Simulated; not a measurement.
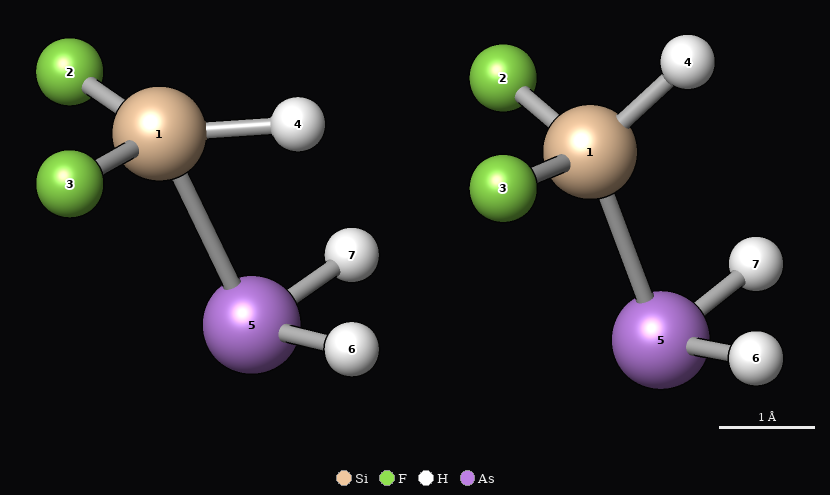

Two geometries of SiAsH3F2 (started from a transition state, displaced along its imaginary mode), drawn at one scale. One is the start of a relaxation, the other its converged end. The picture is a ball-and-stick view, seen from a free direction.

Theory: RKS PBE0-D4/def2-TZVP. (force threshold 0.005 eV/Å; at most 200 steps)

Which of the two is the end point?

The right one is the relaxed one. H4 moves most after the best rigid fit: 0.78 Å. Largest moves by element: H 0.78 Å, Si 0.27 Å, F 0.21 Å, As 0.19 Å. Among the contacts that change: Si1–As5 2.459 → 2.343 Å, As5–H6 1.543 → 1.524 Å, Si1–F2 1.607 → 1.590 Å, Si1–H4 1.463 → 1.478 Å. Bond angles that change, for instance: H4–Si1–As5 71.0° → 117.5°, F2–Si1–H4 125.6° → 107.4°, Si1–As5–H6 96.3° → 89.8°. After 8 accepted moves (9 points after the start) the energy has fallen by 176.2 kJ/mol. The largest force component goes from 2.5 to 0.0036 eV/Å. The line search rejected the trial step at point 7 of the run, counted from 0.

Timing: the PBE0-D4/def2-TZVP run behind this (7 atoms in its input) needed 27 s of wall time on 4 threads (processor not recorded). The program was a development build.
